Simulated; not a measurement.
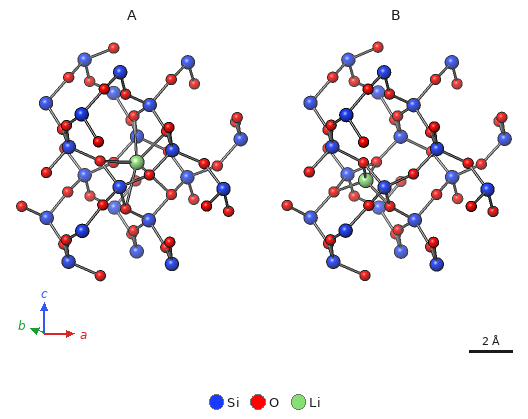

Two geometries of a defect cell of composition Si$_{54}$O$_{108}$Li (cell charge +1), drawn at one scale. One is the start of a relaxation, the other its converged end. Style: ball-and-stick. Shown: the atoms within 5.8 Å of the atom that moves most (axes of the cell of the calculation (origin shifted)), slightly off an axis.

Method: DFT, PBEsol, PAW, plane waves. (plane-wave cutoff 420 eV; k-point mesh 1 × 1 × 1; mesh shifted by (0.25, 0.25, 0.25); no spin polarisation; atoms relaxed in a fixed cell; force threshold 0.03 eV/Å; at most 80 steps)

Question: Which geometry has the lower energy?

Answer: Structure B is the relaxed one. After 19 geometry steps the energy has fallen by 3.974 eV per cell of the calculation. Largest force component: 3.1 eV/Å at the start, 0.011 eV/Å at the end. The atom that moves furthest is the Li atom (1.88 Å along [−3 0 −2]). By element the largest moves are Li 1.88 Å, Si 0.15 Å, O 0.13 Å. The cell doesn't change. Among the contacts that change: Li–O 3.807 → 1.948 Å, Li–O 2.284 → 4.043 Å, Li–O 2.287 → 3.403 Å, Li–O 2.381 → 3.425 Å. New bonds form, among them: Li–O (3.81 → 1.95 Å). Bonds break, among them: Li–O (2.28 → 4.04 Å), Li–O (2.29 → 3.40 Å). Bond angles that change, for instance: Si–O–Li 77.1° → 126.4°, Si–O–Li 135.8° → 90.5°, Si–O–Li 137.8° → 109.0°. The run took 26 s on 1 × NVIDIA GB200 with 8 threads of Arm Neoverse-V2, peak memory 2.2 GiB.

Limits of the set-up: the cell is charged, on a uniform background, and energies carry no finite-size correction.
